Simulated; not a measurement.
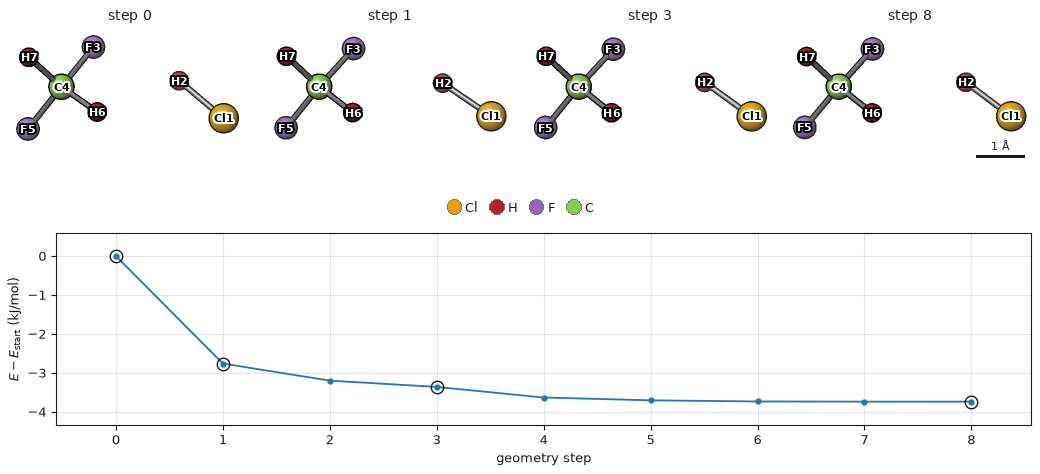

Frames of a relaxation of CH$_{3}$ClF$_{2}$, marked on the history of the run. Style: ball-and-stick. Shown at a tilt.

Method: RKS PBE0-D4/def2-TZVP. (force threshold 0.005 eV/Å; at most 200 steps)

What happens along the run?

Answer. The atom that moves furthest after the best rigid fit is Cl1 (0.17 Å). By element the largest moves are Cl 0.17 Å, H 0.16 Å, F 0.08 Å, C 0.06 Å. Some distances before and after: Cl1–H2 1.304 → 1.284 Å, C4–H6 1.113 → 1.093 Å, F3–C4 1.382 → 1.363 Å, C4–F5 1.351 → 1.346 Å. The energy falls by 3.74 kJ/mol in 8 geometry steps. The largest force component goes from 0.57 to 0.0027 eV/Å. From step 0 to 1: Cl1 moves most (0.18 Å), energy −2.76 kJ/mol. From step 1 to 3: H2 moves most (0.06 Å), energy −0.60 kJ/mol. From step 3 to 8: Cl and H atoms move most (0.03 Å), energy −0.38 kJ/mol.

Cost: the PBE0-D4/def2-TZVP relaxation behind this (7 atoms in its input) took 11 s on 4 threads of Arm Neoverse V2. Command: `dft run in.yaml --threads 4 --pin off --events-out ev --progress --plain --max-ram 9574MiB`. The host was shared, so the time is rough. The program was a development build.
